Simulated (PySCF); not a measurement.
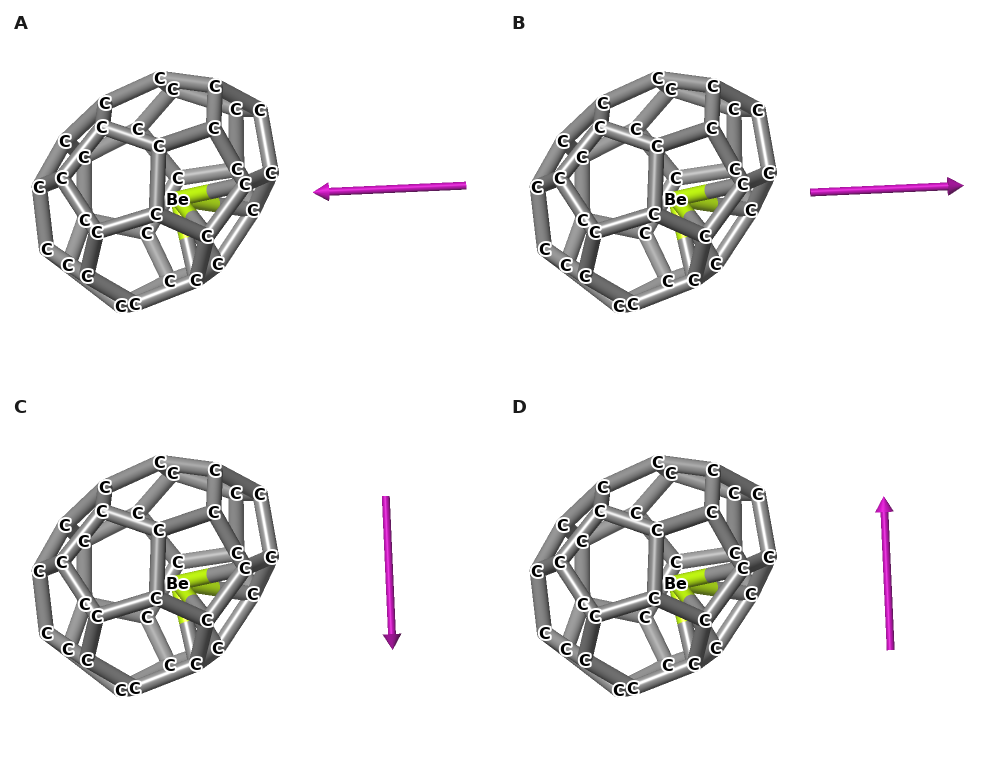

The same molecule four times, each with an arrow. The computed structure is the end point of a GFN2-xTB optimisation. No frequency run is at hand to confirm it as a minimum. Method: B3LYP/def2-SVP, gas phase (PySCF 2.14.0).

Question: Which arrow points along the dipole moment, from the negative to the positive end?

Answer: B. The dipole moment is 1.18 D.

The geometry is semi-empirical. Around Be such bond lengths and angles can be off by a tenth of an ångström or more and by several degrees, and values that hang on the shape move with them.

Run time: the PySCF run behind this (33 atoms in its input) took 93 s (wall time) on 2 threads of Arm Neoverse V2, with a peak memory of 1.3 GiB. The host was shared with other jobs, which can slow a run.
